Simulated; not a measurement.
AlN$_{2}$H$_{6}$Cl: molecular dynamics (part 1 of 5)

AlN$_{2}$H$_{6}$Cl, computed with RKS B3LYP-D4/def2-SVP.

It belongs to a series of runs on one base structure; here: dynamics from the highest image of the converged band. Figures and captions count atoms from 1; the log counts them from 0 in places.

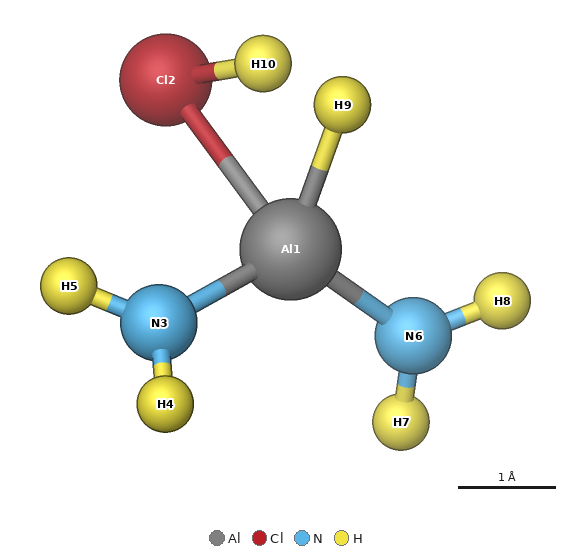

The input geometry (ball-and-stick view, seen at a tilt; atoms are numbered from 1 in the order of the input). Sticks mark near contacts.

Summary

```json
{"quantity": "outcome", "value": "finished"}
{"quantity": "mean temperature over the second half", "value": "973 K"}
{"quantity": "trajectory", "value": "200 steps, 100 fs"}
{"quantity": "ensemble", "value": "nve"}
{"quantity": "temperature in the input", "value": "300.0 K"}
{"quantity": "time step", "value": "0.5 fs"}
{"quantity": "potential energy (last step)", "value": "−22193.0659 eV"}
{"quantity": "mean-field energy (last step)", "value": "−22192.7899 eV"}
{"quantity": "largest force (length of the vector) (last step)", "value": "4.583 eV/Å"}
{"quantity": "hardware", "value": "2 threads of Arm Neoverse V2, 24 GiB of memory available, shared host"}
{"quantity": "wall time", "value": "6.5 min (CPU time 13 min)"}
{"quantity": "peak memory", "value": "0.19 GiB"}
```

Notes

So short a trajectory is not equilibrated.

Input
```yaml
crystal:
  periodic: [false, false, false]
  atoms:
    - { symbol: Al, position_ang: [-0.012521, 0.528043, -0.294018] }
    - { symbol: Cl, position_ang: [0.293631, 0.376904, 2.296907] }
    - { symbol: "N", position_ang: [1.561507, -0.114286, -0.800993] }
    - { symbol: H, position_ang: [1.800542, -0.351076, -1.758397] }
    - { symbol: H, position_ang: [2.373315, -0.214923, -0.20115] }
    - { symbol: "N", position_ang: [-1.562312, -0.035234, -0.939613] }
    - { symbol: H, position_ang: [-1.742064, -0.977962, -1.270795] }
    - { symbol: H, position_ang: [-2.426635, 0.496052, -0.911881] }
    - { symbol: H, position_ang: [-0.164043, 2.056343, 0.328889] }
    - { symbol: H, position_ang: [0.032979, 1.501237, 1.456049] }
basis:
  gaussian: { orbitals: def2-SVP }
hamiltonian:
  xc: b3lyp
  dispersion: d4
md:
  timestep: 0.5
  n_steps: 200
  ensemble: nve
  temperature: 300.0
  initial_velocities: maxwell_boltzmann
  seed: 11461
```

Launched with:
```bash
dft run input.yaml --threads 2 --pin off --max-ram 3072MiB --backend cpu --events-out ev --progress --plain --runs-dir out
```

Output
```
Engine: dft, aarch64-unknown-linux-gnu
Functional definition: B3LYP
  parameter a0 = 0.2
  parameter ax = 0.72
  parameter ac = 0.81
  exchange = (1 - a0 - ax)*slater_x + ax*b88_x + a0*exact_x
  correlation = (1 - ac)*vwn_rpa_c + ac*lyp_c
985 factors; integrals over basis functions are off by at most 4.8e-4 eV
mean field evaluation 1: about -22178.5843 eV, gradient 8.1e1 eV
mean field evaluation 2: about -22150.8063 eV, gradient 1.3e2 eV
mean field evaluation 4: about -22191.8291 eV, gradient 3.0e0 eV
mean field evaluation 8: about -22191.8629 eV, gradient 2.4e-1 eV
mean field evaluation 16: about -22191.8631 eV, gradient 8.9e-5 eV
mean field -22191.86309147 eV, -815.5359264264 hartree, gradient 8.9e-5 eV, S^2 0.000000; 0 other end points of the search recorded, 0 dependent functions left out
the calculation of the forces begins
reference -22191.86335842 eV, -815.5359362367 hartree; 25, 25 occupied and 69, 69 virtual orbitals, 985 factors
md step     0: t =     0.00 fs  T =   300.0 K  F+E_penalty+E_count = -22192.16620078 eV  E_kin = 0.310224 eV  conserved = -22191.85597678 eV  (26 SCF iters)
these checks for a lower state are left out or cut short: starts, cluster_reference, orbital_swaps, neighbouring_geometries, increment
985 factors; integrals over basis functions are off by at most 4.4e-4 eV
mean field -22191.85449768 eV, -815.5356106105 hartree, gradient 8.1e-5 eV, S^2 0.000000; 0 other end points of the search recorded, 0 dependent functions left out
the calculation of the forces begins
reference -22191.85476368 eV, -815.5356203858 hartree; 25, 25 occupied and 69, 69 virtual orbitals, 985 factors
md step     1: t =     0.50 fs  T =   292.1 K  F+E_penalty+E_count = -22192.15784147 eV  E_kin = 0.302046 eV  conserved = -22191.85579563 eV  (26 SCF iters, 3 dispersion substeps)
[... from here on the SCF iterations and repeated set-up lines of each step are left out, up to the last step ...]
md step     2: t =     1.00 fs  T =   270.9 K  F+E_penalty+E_count = -22192.13536230 eV  E_kin = 0.280115 eV  conserved = -22191.85524714 eV  (26 SCF iters, 3 dispersion substeps)
md step     3: t =     1.50 fs  T =   244.4 K  F+E_penalty+E_count = -22192.10730675 eV  E_kin = 0.252736 eV  conserved = -22191.85457108 eV  (26 SCF iters, 3 dispersion substeps)
md step     4: t =     2.00 fs  T =   222.4 K  F+E_penalty+E_count = -22192.08406062 eV  E_kin = 0.229940 eV  conserved = -22191.85412015 eV  (26 SCF iters, 3 dispersion substeps)
md step     5: t =     2.50 fs  T =   211.2 K  F+E_penalty+E_count = -22192.07252038 eV  E_kin = 0.218383 eV  conserved = -22191.85413698 eV  (26 SCF iters, 3 dispersion substeps)
md step     6: t =     3.00 fs  T =   210.7 K  F+E_penalty+E_count = -22192.07247115 eV  E_kin = 0.217894 eV  conserved = -22191.85457724 eV  (26 SCF iters, 3 dispersion substeps)
md step     7: t =     3.50 fs  T =   214.8 K  F+E_penalty+E_count = -22192.07723041 eV  E_kin = 0.222083 eV  conserved = -22191.85514775 eV  (27 SCF iters, 3 dispersion substeps)
md step     8: t =     4.00 fs  T =   215.2 K  F+E_penalty+E_count = -22192.07801626 eV  E_kin = 0.222495 eV  conserved = -22191.85552118 eV  (27 SCF iters, 3 dispersion substeps)
md step     9: t =     4.50 fs  T =   206.4 K  F+E_penalty+E_count = -22192.06892833 eV  E_kin = 0.213399 eV  conserved = -22191.85552932 eV  (27 SCF iters, 3 dispersion substeps)
md step    10: t =     5.00 fs  T =   188.0 K  F+E_penalty+E_count = -22192.04963165 eV  E_kin = 0.194423 eV  conserved = -22191.85520828 eV  (27 SCF iters, 3 dispersion substeps)
md step    11: t =     5.50 fs  T =   164.6 K  F+E_penalty+E_count = -22192.02494649 eV  E_kin = 0.170224 eV  conserved = -22191.85472288 eV  (27 SCF iters, 3 dispersion substeps)
md step    12: t =     6.00 fs  T =   143.2 K  F+E_penalty+E_count = -22192.00237082 eV  E_kin = 0.148105 eV  conserved = -22191.85426614 eV  (25 SCF iters, 3 dispersion substeps)
md step    13: t =     6.50 fs  T =   130.6 K  F+E_penalty+E_count = -22191.98905465 eV  E_kin = 0.135063 eV  conserved = -22191.85399120 eV  (24 SCF iters, 3 dispersion substeps)
md step    14: t =     7.00 fs  T =   130.9 K  F+E_penalty+E_count = -22191.98933390 eV  E_kin = 0.135352 eV  conserved = -22191.85398179 eV  (24 SCF iters, 3 dispersion substeps)
md step    15: t =     7.50 fs  T =   144.2 K  F+E_penalty+E_count = -22192.00335526 eV  E_kin = 0.149110 eV  conserved = -22191.85424483 eV  (24 SCF iters, 3 dispersion substeps)
md step    16: t =     8.00 fs  T =   166.6 K  F+E_penalty+E_count = -22192.02695885 eV  E_kin = 0.172249 eV  conserved = -22191.85470992 eV  (25 SCF iters, 3 dispersion substeps)
md step    17: t =     8.50 fs  T =   191.1 K  F+E_penalty+E_count = -22192.05283025 eV  E_kin = 0.197595 eV  conserved = -22191.85523481 eV  (26 SCF iters, 3 dispersion substeps)
md step    18: t =     9.00 fs  T =   210.0 K  F+E_penalty+E_count = -22192.07279680 eV  E_kin = 0.217168 eV  conserved = -22191.85562907 eV  (27 SCF iters, 3 dispersion substeps)
md step    19: t =     9.50 fs  T =   217.7 K  F+E_penalty+E_count = -22192.08082719 eV  E_kin = 0.225113 eV  conserved = -22191.85571428 eV  (27 SCF iters, 3 dispersion substeps)
md step    20: t =    10.00 fs  T =   213.1 K  F+E_penalty+E_count = -22192.07574586 eV  E_kin = 0.220326 eV  conserved = -22191.85542009 eV  (27 SCF iters, 3 dispersion substeps)
md step    21: t =    10.50 fs  T =   200.5 K  F+E_penalty+E_count = -22192.06219515 eV  E_kin = 0.207327 eV  conserved = -22191.85486850 eV  (27 SCF iters, 3 dispersion substeps)
md step    22: t =    11.00 fs  T =   187.9 K  F+E_penalty+E_count = -22192.04866179 eV  E_kin = 0.194306 eV  conserved = -22191.85435616 eV  (27 SCF iters, 3 dispersion substeps)
md step    23: t =    11.50 fs  T =   182.5 K  F+E_penalty+E_count = -22192.04295262 eV  E_kin = 0.188764 eV  conserved = -22191.85418864 eV  (26 SCF iters, 3 dispersion substeps)
md step    24: t =    12.00 fs  T =   186.8 K  F+E_penalty+E_count = -22192.04762504 eV  E_kin = 0.193160 eV  conserved = -22191.85446551 eV  (26 SCF iters, 3 dispersion substeps)
md step    25: t =    12.50 fs  T =   196.8 K  F+E_penalty+E_count = -22192.05849784 eV  E_kin = 0.203490 eV  conserved = -22191.85500750 eV  (27 SCF iters, 3 dispersion substeps)
md step    26: t =    13.00 fs  T =   204.8 K  F+E_penalty+E_count = -22192.06730235 eV  E_kin = 0.211809 eV  conserved = -22191.85549332 eV  (27 SCF iters, 3 dispersion substeps)
md step    27: t =    13.50 fs  T =   203.9 K  F+E_penalty+E_count = -22192.06650277 eV  E_kin = 0.210828 eV  conserved = -22191.85567443 eV  (27 SCF iters, 3 dispersion substeps)
md step    28: t =    14.00 fs  T =   191.1 K  F+E_penalty+E_count = -22192.05313843 eV  E_kin = 0.197647 eV  conserved = -22191.85549175 eV  (27 SCF iters, 3 dispersion substeps)
md step    29: t =    14.50 fs  T =   169.0 K  F+E_penalty+E_count = -22192.02985932 eV  E_kin = 0.174805 eV  conserved = -22191.85505387 eV  (27 SCF iters, 3 dispersion substeps)
md step    30: t =    15.00 fs  T =   143.9 K  F+E_penalty+E_count = -22192.00335990 eV  E_kin = 0.148814 eV  conserved = -22191.85454620 eV  (27 SCF iters, 3 dispersion substeps)
md step    31: t =    15.50 fs  T =   123.2 K  F+E_penalty+E_count = -22191.98153092 eV  E_kin = 0.127385 eV  conserved = -22191.85414611 eV  (24 SCF iters, 3 dispersion substeps)
md step    32: t =    16.00 fs  T =   112.8 K  F+E_penalty+E_count = -22191.97064433 eV  E_kin = 0.116668 eV  conserved = -22191.85397597 eV  (24 SCF iters, 3 dispersion substeps)
md step    33: t =    16.50 fs  T =   115.4 K  F+E_penalty+E_count = -22191.97337609 eV  E_kin = 0.119292 eV  conserved = -22191.85408412 eV  (24 SCF iters, 3 dispersion substeps)
md step    34: t =    17.00 fs  T =   129.2 K  F+E_penalty+E_count = -22191.98801970 eV  E_kin = 0.133580 eV  conserved = -22191.85444000 eV  (24 SCF iters, 3 dispersion substeps)
md step    35: t =    17.50 fs  T =   149.0 K  F+E_penalty+E_count = -22192.00899518 eV  E_kin = 0.154060 eV  conserved = -22191.85493490 eV  (25 SCF iters, 3 dispersion substeps)
md step    36: t =    18.00 fs  T =   167.5 K  F+E_penalty+E_count = -22192.02862041 eV  E_kin = 0.173225 eV  conserved = -22191.85539558 eV  (27 SCF iters, 3 dispersion substeps)
md step    37: t =    18.50 fs  T =   178.2 K  F+E_penalty+E_count = -22192.03987391 eV  E_kin = 0.184247 eV  conserved = -22191.85562680 eV  (27 SCF iters, 3 dispersion substeps)
md step    38: t =    19.00 fs  T =   177.9 K  F+E_penalty+E_count = -22192.03940891 eV  E_kin = 0.183913 eV  conserved = -22191.85549631 eV  (27 SCF iters, 3 dispersion substeps)
md step    39: t =    19.50 fs  T =   168.7 K  F+E_penalty+E_count = -22192.02948455 eV  E_kin = 0.174449 eV  conserved = -22191.85503574 eV  (27 SCF iters, 3 dispersion substeps)
md step    40: t =    20.00 fs  T =   157.5 K  F+E_penalty+E_count = -22192.01733227 eV  E_kin = 0.162852 eV  conserved = -22191.85447998 eV  (27 SCF iters, 3 dispersion substeps)
md step    41: t =    20.50 fs  T =   152.1 K  F+E_penalty+E_count = -22192.01149382 eV  E_kin = 0.157332 eV  conserved = -22191.85416219 eV  (27 SCF iters, 3 dispersion substeps)
md step    42: t =    21.00 fs  T =   157.1 K  F+E_penalty+E_count = -22192.01679623 eV  E_kin = 0.162502 eV  conserved = -22191.85429387 eV  (24 SCF iters, 3 dispersion substeps)
md step    43: t =    21.50 fs  T =   170.6 K  F+E_penalty+E_count = -22192.03120824 eV  E_kin = 0.176402 eV  conserved = -22191.85480596 eV  (27 SCF iters, 3 dispersion substeps)
md step    44: t =    22.00 fs  T =   185.2 K  F+E_penalty+E_count = -22192.04687057 eV  E_kin = 0.191468 eV  conserved = -22191.85540237 eV  (26 SCF iters, 3 dispersion substeps)
md step    45: t =    22.50 fs  T =   192.2 K  F+E_penalty+E_count = -22192.05453087 eV  E_kin = 0.198760 eV  conserved = -22191.85577043 eV  (27 SCF iters, 3 dispersion substeps)
md step    46: t =    23.00 fs  T =   186.2 K  F+E_penalty+E_count = -22192.04832071 eV  E_kin = 0.192562 eV  conserved = -22191.85575865 eV  (26 SCF iters, 3 dispersion substeps)
md step    47: t =    23.50 fs  T =   167.1 K  F+E_penalty+E_count = -22192.02819198 eV  E_kin = 0.172781 eV  conserved = -22191.85541069 eV  (26 SCF iters, 3 dispersion substeps)
md step    48: t =    24.00 fs  T =   139.7 K  F+E_penalty+E_count = -22191.99937621 eV  E_kin = 0.144484 eV  conserved = -22191.85489218 eV  (26 SCF iters, 3 dispersion substeps)
md step    49: t =    24.50 fs  T =   111.7 K  F+E_penalty+E_count = -22191.96988415 eV  E_kin = 0.115489 eV  conserved = -22191.85439520 eV  (23 SCF iters, 3 dispersion substeps)
md step    50: t =    25.00 fs  T =    90.3 K  F+E_penalty+E_count = -22191.94748886 eV  E_kin = 0.093415 eV  conserved = -22191.85407416 eV  (24 SCF iters, 3 dispersion substeps)
md step    51: t =    25.50 fs  T =    80.5 K  F+E_penalty+E_count = -22191.93724407 eV  E_kin = 0.083228 eV  conserved = -22191.85401611 eV  (24 SCF iters, 3 dispersion substeps)
md step    52: t =    26.00 fs  T =    83.0 K  F+E_penalty+E_count = -22191.94006553 eV  E_kin = 0.085834 eV  conserved = -22191.85423174 eV  (23 SCF iters, 3 dispersion substeps)
md step    53: t =    26.50 fs  T =    94.7 K  F+E_penalty+E_count = -22191.95256813 eV  E_kin = 0.097916 eV  conserved = -22191.85465200 eV  (25 SCF iters, 3 dispersion substeps)
md step    54: t =    27.00 fs  T =   109.3 K  F+E_penalty+E_count = -22191.96820732 eV  E_kin = 0.113075 eV  conserved = -22191.85513235 eV  (28 SCF iters, 3 dispersion substeps)
md step    55: t =    27.50 fs  T =   120.0 K  F+E_penalty+E_count = -22191.97961780 eV  E_kin = 0.124140 eV  conserved = -22191.85547738 eV  (27 SCF iters, 3 dispersion substeps)
md step    56: t =    28.00 fs  T =   122.0 K  F+E_penalty+E_count = -22191.98168679 eV  E_kin = 0.126181 eV  conserved = -22191.85550599 eV  (27 SCF iters, 3 dispersion substeps)
md step    57: t =    28.50 fs  T =   115.2 K  F+E_penalty+E_count = -22191.97428810 eV  E_kin = 0.119133 eV  conserved = -22191.85515549 eV  (27 SCF iters, 3 dispersion substeps)
md step    58: t =    29.00 fs  T =   104.9 K  F+E_penalty+E_count = -22191.96309291 eV  E_kin = 0.108524 eV  conserved = -22191.85456874 eV  (27 SCF iters, 3 dispersion substeps)
md step    59: t =    29.50 fs  T =    99.8 K  F+E_penalty+E_count = -22191.95724227 eV  E_kin = 0.103175 eV  conserved = -22191.85406752 eV  (25 SCF iters, 3 dispersion substeps)
md step    60: t =    30.00 fs  T =   106.8 K  F+E_penalty+E_count = -22191.96442497 eV  E_kin = 0.110458 eV  conserved = -22191.85396727 eV  (24 SCF iters, 3 dispersion substeps)
md step    61: t =    30.50 fs  T =   127.4 K  F+E_penalty+E_count = -22191.98614788 eV  E_kin = 0.131793 eV  conserved = -22191.85435514 eV  (24 SCF iters, 3 dispersion substeps)
md step    62: t =    31.00 fs  T =   156.1 K  F+E_penalty+E_count = -22192.01644297 eV  E_kin = 0.161416 eV  conserved = -22191.85502672 eV  (28 SCF iters, 3 dispersion substeps)
md step    63: t =    31.50 fs  T =   183.0 K  F+E_penalty+E_count = -22192.04492480 eV  E_kin = 0.189287 eV  conserved = -22191.85563824 eV  (28 SCF iters, 3 dispersion substeps)
md step    64: t =    32.00 fs  T =   199.3 K  F+E_penalty+E_count = -22192.06200042 eV  E_kin = 0.206075 eV  conserved = -22191.85592495 eV  (28 SCF iters, 3 dispersion substeps)
md step    65: t =    32.50 fs  T =   200.4 K  F+E_penalty+E_count = -22192.06299872 eV  E_kin = 0.207183 eV  conserved = -22191.85581574 eV  (28 SCF iters, 3 dispersion substeps)
md step    66: t =    33.00 fs  T =   187.6 K  F+E_penalty+E_count = -22192.04940298 eV  E_kin = 0.193991 eV  conserved = -22191.85541204 eV  (28 SCF iters, 3 dispersion substeps)
md step    67: t =    33.50 fs  T =   166.8 K  F+E_penalty+E_count = -22192.02738830 eV  E_kin = 0.172489 eV  conserved = -22191.85489904 eV  (28 SCF iters, 3 dispersion substeps)
md step    68: t =    34.00 fs  T =   145.5 K  F+E_penalty+E_count = -22192.00495980 eV  E_kin = 0.150498 eV  conserved = -22191.85446219 eV  (28 SCF iters, 3 dispersion substeps)
md step    69: t =    34.50 fs  T =   130.3 K  F+E_penalty+E_count = -22191.98900403 eV  E_kin = 0.134767 eV  conserved = -22191.85423685 eV  (23 SCF iters, 3 dispersion substeps)
md step    70: t =    35.00 fs  T =   124.6 K  F+E_penalty+E_count = -22191.98310050 eV  E_kin = 0.128815 eV  conserved = -22191.85428525 eV  (24 SCF iters, 3 dispersion substeps)
md step    71: t =    35.50 fs  T =   127.6 K  F+E_penalty+E_count = -22191.98650561 eV  E_kin = 0.131916 eV  conserved = -22191.85458940 eV  (28 SCF iters, 3 dispersion substeps)
md step    72: t =    36.00 fs  T =   134.8 K  F+E_penalty+E_count = -22191.99446838 eV  E_kin = 0.139421 eV  conserved = -22191.85504721 eV  (27 SCF iters, 3 dispersion substeps)
md step    73: t =    36.50 fs  T =   139.7 K  F+E_penalty+E_count = -22191.99990600 eV  E_kin = 0.144423 eV  conserved = -22191.85548275 eV  (29 SCF iters, 3 dispersion substeps)
md step    74: t =    37.00 fs  T =   135.9 K  F+E_penalty+E_count = -22191.99622075 eV  E_kin = 0.140534 eV  conserved = -22191.85568722 eV  (29 SCF iters, 3 dispersion substeps)
md step    75: t =    37.50 fs  T =   120.9 K  F+E_penalty+E_count = -22191.98054151 eV  E_kin = 0.125035 eV  conserved = -22191.85550637 eV  (30 SCF iters, 3 dispersion substeps)
md step    76: t =    38.00 fs  T =    97.7 K  F+E_penalty+E_count = -22191.95600075 eV  E_kin = 0.101048 eV  conserved = -22191.85495238 eV  (30 SCF iters, 3 dispersion substeps)
md step    77: t =    38.50 fs  T =    74.6 K  F+E_penalty+E_count = -22191.93138254 eV  E_kin = 0.077121 eV  conserved = -22191.85426131 eV  (29 SCF iters, 3 dispersion substeps)
md step    78: t =    39.00 fs  T =    61.5 K  F+E_penalty+E_count = -22191.91740985 eV  E_kin = 0.063609 eV  conserved = -22191.85380036 eV  (25 SCF iters, 3 dispersion substeps)
md step    79: t =    39.50 fs  T =    65.1 K  F+E_penalty+E_count = -22191.92116844 eV  E_kin = 0.067329 eV  conserved = -22191.85383938 eV  (24 SCF iters, 3 dispersion substeps)
md step    80: t =    40.00 fs  T =    84.8 K  F+E_penalty+E_count = -22191.94206526 eV  E_kin = 0.087706 eV  conserved = -22191.85435904 eV  (25 SCF iters, 3 dispersion substeps)
md step    81: t =    40.50 fs  T =   113.2 K  F+E_penalty+E_count = -22191.97210975 eV  E_kin = 0.117039 eV  conserved = -22191.85507043 eV  (30 SCF iters, 3 dispersion substeps)
md step    82: t =    41.00 fs  T =   139.9 K  F+E_penalty+E_count = -22192.00024607 eV  E_kin = 0.144626 eV  conserved = -22191.85562043 eV  (30 SCF iters, 3 dispersion substeps)
md step    83: t =    41.50 fs  T =   156.6 K  F+E_penalty+E_count = -22192.01775049 eV  E_kin = 0.161955 eV  conserved = -22191.85579520 eV  (29 SCF iters, 3 dispersion substeps)
md step    84: t =    42.00 fs  T =   160.6 K  F+E_penalty+E_count = -22192.02162406 eV  E_kin = 0.166035 eV  conserved = -22191.85558891 eV  (28 SCF iters, 3 dispersion substeps)
md step    85: t =    42.50 fs  T =   154.4 K  F+E_penalty+E_count = -22192.01483106 eV  E_kin = 0.159684 eV  conserved = -22191.85514729 eV  (30 SCF iters, 3 dispersion substeps)
md step    86: t =    43.00 fs  T =   144.5 K  F+E_penalty+E_count = -22192.00412921 eV  E_kin = 0.149460 eV  conserved = -22191.85466916 eV  (30 SCF iters, 3 dispersion substeps)
md step    87: t =    43.50 fs  T =   137.9 K  F+E_penalty+E_count = -22191.99696602 eV  E_kin = 0.142637 eV  conserved = -22191.85432921 eV  (31 SCF iters, 3 dispersion substeps)
md step    88: t =    44.00 fs  T =   139.7 K  F+E_penalty+E_count = -22191.99867850 eV  E_kin = 0.144441 eV  conserved = -22191.85423756 eV  (25 SCF iters, 3 dispersion substeps)
md step    89: t =    44.50 fs  T =   151.1 K  F+E_penalty+E_count = -22192.01069610 eV  E_kin = 0.156271 eV  conserved = -22191.85442521 eV  (24 SCF iters, 3 dispersion substeps)
md step    90: t =    45.00 fs  T =   169.4 K  F+E_penalty+E_count = -22192.03003721 eV  E_kin = 0.175198 eV  conserved = -22191.85483887 eV  (31 SCF iters, 3 dispersion substeps)
md step    91: t =    45.50 fs  T =   188.4 K  F+E_penalty+E_count = -22192.05018926 eV  E_kin = 0.194846 eV  conserved = -22191.85534319 eV  (30 SCF iters, 3 dispersion substeps)
md step    92: t =    46.00 fs  T =   200.7 K  F+E_penalty+E_count = -22192.06330741 eV  E_kin = 0.207567 eV  conserved = -22191.85574005 eV  (30 SCF iters, 3 dispersion substeps)
md step    93: t =    46.50 fs  T =   200.7 K  F+E_penalty+E_count = -22192.06335279 eV  E_kin = 0.207525 eV  conserved = -22191.85582737 eV  (29 SCF iters, 3 dispersion substeps)
md step    94: t =    47.00 fs  T =   187.3 K  F+E_penalty+E_count = -22192.04919976 eV  E_kin = 0.193701 eV  conserved = -22191.85549861 eV  (30 SCF iters, 3 dispersion substeps)
md step    95: t =    47.50 fs  T =   165.7 K  F+E_penalty+E_count = -22192.02615213 eV  E_kin = 0.171307 eV  conserved = -22191.85484535 eV  (30 SCF iters, 3 dispersion substeps)
md step    96: t =    48.00 fs  T =   145.3 K  F+E_penalty+E_count = -22192.00440357 eV  E_kin = 0.150239 eV  conserved = -22191.85416446 eV  (29 SCF iters, 3 dispersion substeps)
md step    97: t =    48.50 fs  T =   136.0 K  F+E_penalty+E_count = -22191.99445818 eV  E_kin = 0.140651 eV  conserved = -22191.85380751 eV  (24 SCF iters, 3 dispersion substeps)
```
